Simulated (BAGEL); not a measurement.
# CH5AlFS− (SMILES C[S][AlH2-][F]): HF/3-21G (density fitting with qzvpp-jkfit)

Aim: the vertical ionisation energy of CH5AlFS− at HF/3-21G (density fitting with qzvpp-jkfit), from 2 runs. 

The results are computed with BAGEL 1.2.2.

2 further runs of the same task are left out: 2 set aside as unsound or not needed.

**1. The system as given**

CH5AlFS−: 9 atoms, total charge -1, spin state singlet. As SMILES, `C[S][AlH2-][F]`. The shape comes from GFN2-xTB, which is rough for such elements, and wasn't checked as a minimum. This is one conformer, not always the lowest.

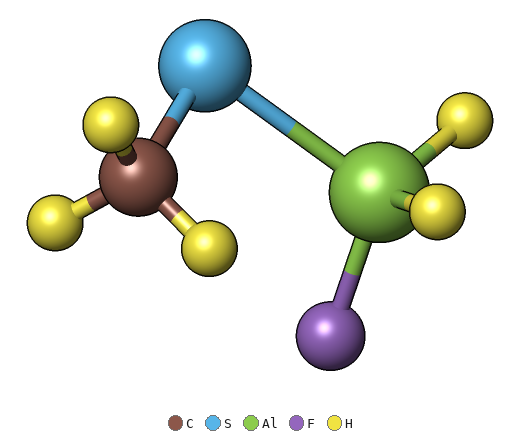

The structure, seen from a chosen angle (carbon brown, sulfur blue, aluminium green, fluorine purple, hydrogen yellow).

**2. The energy at HF/3-21G (density fitting with qzvpp-jkfit)**

The input, calc.json:

```json
{ "bagel" : [

{
  "title" : "molecule",
  "basis" : "3-21g",
  "df_basis" : "qzvpp-jkfit",
  "angstrom" : "true",
  "geometry" : [
    { "atom" : "C", "xyz" : [      -0.118560,       1.138470,      -0.963910 ] },
    { "atom" : "S", "xyz" : [       1.354560,       0.140830,      -0.573840 ] },
    { "atom" : "Al", "xyz" : [       0.213160,      -1.150150,       0.956250 ] },
    { "atom" : "F", "xyz" : [      -1.091660,      -1.903770,       0.191440 ] },
    { "atom" : "H", "xyz" : [      -0.473210,       0.885550,      -1.961100 ] },
    { "atom" : "H", "xyz" : [      -0.902190,       0.939980,      -0.229240 ] },
    { "atom" : "H", "xyz" : [       0.155490,       2.191340,      -0.930160 ] },
    { "atom" : "H", "xyz" : [       1.242800,      -2.172090,       1.553170 ] },
    { "atom" : "H", "xyz" : [      -0.380380,      -0.070160,       1.957390 ] }
  ]
},

{
  "title" : "hf",
  "charge" : -1
},

{
  "title" : "print",
  "file" : "orbitals.molden",
  "orbitals" : "true"
}

]}
```

Run with:

```
BAGEL_NUM_THREADS=1 BAGEL calc.json > calc.out
```

Standard output:

```text
* using 1 threads per process

  ===============================================================
  ===============================================================

  *** Geometry ***

  { "atom" : "C", "xyz" : [     -0.224046,      2.151397,     -1.821526 ] },
  { "atom" : "S", "xyz" : [      2.559747,      0.266130,     -1.084400 ] },
  { "atom" : "Al", "xyz" : [      0.402814,     -2.173469,      1.807051 ] },
  { "atom" : "F", "xyz" : [     -2.062938,     -3.597604,      0.361769 ] },
  { "atom" : "H", "xyz" : [     -0.894237,      1.673447,     -3.705942 ] },
  { "atom" : "H", "xyz" : [     -1.704892,      1.776305,     -0.433201 ] },
  { "atom" : "H", "xyz" : [      0.293834,      4.141032,     -1.757748 ] },
  { "atom" : "H", "xyz" : [      2.348552,     -4.104655,      2.935066 ] },
  { "atom" : "H", "xyz" : [     -0.718814,     -0.132583,      3.698931 ] },

  Number of auxiliary basis functions:      498

  Since a DF basis is specified, we compute 2- and 3-index integrals:
    o Being stored without compression. Storage requirement is 0.012 GB

  Number of basis functions:       54
  Number of electrons      :       49

    * METHOD: MOLECULE                             0.19

  *** RHF ***

  === Nuclear Repulsion ===
   208.6636904683

      * DIIS with orbital gradients will be used.

  === RHF iteration (3-21g) ===
      0       -775.62080306          0.02177445           0.05
      1       -775.72123446          0.01184887           0.05
      2       -775.75144733          0.00125786           0.05
      3       -775.75219580          0.00024392           0.05
      4       -775.75223451          0.00007072           0.05
      5       -775.75223916          0.00001566           0.05
      6       -775.75223937          0.00000348           0.05
      7       -775.75223938          0.00000122           0.05
      8       -775.75223938          0.00000027           0.05
      9       -775.75223938          0.00000009           0.05
     10       -775.75223938          0.00000003           0.05
     11       -775.75223938          0.00000001           0.05
    * SCF iteration converged.

    * Permanent dipole moment:
           (    0.533445,    -0.750400,     0.637038) a.u.

    * METHOD: HF                                   0.76

    * METHOD: PRINT                                0.01

  ===============================================================
```

Wall time 1.1 s (1 thread of Arm Neoverse V2, shared host).

**3. Doublet neutral CH5AlFS at the same level**

The input, job.json:

```json
{ "bagel" : [

{
  "title" : "molecule",
  "basis" : "3-21g",
  "df_basis" : "qzvpp-jkfit",
  "angstrom" : true,
  "geometry" : [
    { "atom" : "C", "xyz" : [      -0.118560,       1.138470,      -0.963910 ] },
    { "atom" : "S", "xyz" : [       1.354560,       0.140830,      -0.573840 ] },
    { "atom" : "Al", "xyz" : [       0.213160,      -1.150150,       0.956250 ] },
    { "atom" : "F", "xyz" : [      -1.091660,      -1.903770,       0.191440 ] },
    { "atom" : "H", "xyz" : [      -0.473210,       0.885550,      -1.961100 ] },
    { "atom" : "H", "xyz" : [      -0.902190,       0.939980,      -0.229240 ] },
    { "atom" : "H", "xyz" : [       0.155490,       2.191340,      -0.930160 ] },
    { "atom" : "H", "xyz" : [       1.242800,      -2.172090,       1.553170 ] },
    { "atom" : "H", "xyz" : [      -0.380380,      -0.070160,       1.957390 ] }
  ]
},

{ "title" : "uhf", "nopen" : 1 },

{ "title" : "print", "file" : "orbitals.molden", "orbitals" : true }

]}
```

Run with:

```
BAGEL_NUM_THREADS=1 BAGEL job.json > job.out
```

Standard output:

```text
* using 1 threads per process

  ===============================================================
  ===============================================================

  *** Geometry ***

  { "atom" : "C", "xyz" : [     -0.224046,      2.151397,     -1.821526 ] },
  { "atom" : "S", "xyz" : [      2.559747,      0.266130,     -1.084400 ] },
  { "atom" : "Al", "xyz" : [      0.402814,     -2.173469,      1.807051 ] },
  { "atom" : "F", "xyz" : [     -2.062938,     -3.597604,      0.361769 ] },
  { "atom" : "H", "xyz" : [     -0.894237,      1.673447,     -3.705942 ] },
  { "atom" : "H", "xyz" : [     -1.704892,      1.776305,     -0.433201 ] },
  { "atom" : "H", "xyz" : [      0.293834,      4.141032,     -1.757748 ] },
  { "atom" : "H", "xyz" : [      2.348552,     -4.104655,      2.935066 ] },
  { "atom" : "H", "xyz" : [     -0.718814,     -0.132583,      3.698931 ] },

  Number of auxiliary basis functions:      498

  Since a DF basis is specified, we compute 2- and 3-index integrals:
    o Being stored without compression. Storage requirement is 0.012 GB

  Number of basis functions:       54
  Number of electrons      :       49

    * METHOD: MOLECULE                             0.19

  *** Open-shell HF ***

  === Nuclear Repulsion ===
   208.6636904683

      * DIIS with orbital gradients will be used.

  === UHF iteration (3-21g) ===
      0       -775.49229179          0.04372419           0.10
      1       -775.60011280          0.02540752           0.10
      2       -775.62699884          0.01481143           0.10
      3       -775.63885781          0.00134606           0.10
      4       -775.63958756          0.00034194           0.10
      5       -775.63967075          0.00012192           0.10
      6       -775.63968925          0.00005920           0.10
      7       -775.63969605          0.00004299           0.11
      8       -775.63970083          0.00003086           0.10
      9       -775.63970239          0.00002464           0.11
     10       -775.63970355          0.00001731           0.12
     11       -775.63970433          0.00000899           0.11
     12       -775.63970458          0.00000455           0.12
     13       -775.63970465          0.00000197           0.10
     14       -775.63970466          0.00000097           0.11
     15       -775.63970466          0.00000058           0.11
     16       -775.63970466          0.00000040           0.10
     17       -775.63970466          0.00000030           0.10
     18       -775.63970466          0.00000025           0.11
     19       -775.63970466          0.00000022           0.12
     20       -775.63970466          0.00000016           0.12
     21       -775.63970466          0.00000010           0.11
     22       -775.63970466          0.00000006           0.10
     23       -775.63970466          0.00000004           0.11
     24       -775.63970466          0.00000002           0.10
     25       -775.63970466          0.00000001           0.11
     26       -775.63970466          0.00000001           0.10
    * SCF iteration converged.

    * S^2 (UHF) is 0.7554

    * Permanent dipole moment:
           (   -0.623497,    -1.831187,     1.350730) a.u.

    * METHOD: UHF                                  3.02

    * METHOD: PRINT                                0.01

  ===============================================================
```

Wall time 3.6 s (1 thread of Arm Neoverse V2, shared host).

**4. Outcome**

Level: HF/3-21G (density fitting with qzvpp-jkfit).

| quantity | value |
| --- | --- |
| singlet CH5AlFS−: total energy | -775.75224 Eh |
| singlet CH5AlFS−: HOMO energy | -4.34 eV |
| singlet CH5AlFS−: LUMO energy | 8.83 eV |
| singlet CH5AlFS−: HOMO–LUMO gap (to an unbound level, set by the basis) | 13.18 eV |
| doublet neutral CH5AlFS: total energy | -775.63970 Eh |
| doublet neutral CH5AlFS: dipole moment | 6.00 D |
| doublet neutral CH5AlFS: ⟨S²⟩ | 0.755 |
| vertical detachment energy (to the doublet neutral) | 3.062 eV |

Removing an electron at fixed nuclei costs 3.06 eV (295 kJ/mol). The negative HOMO energy of the first species, 4.34 eV, lies 1.28 eV above that difference.
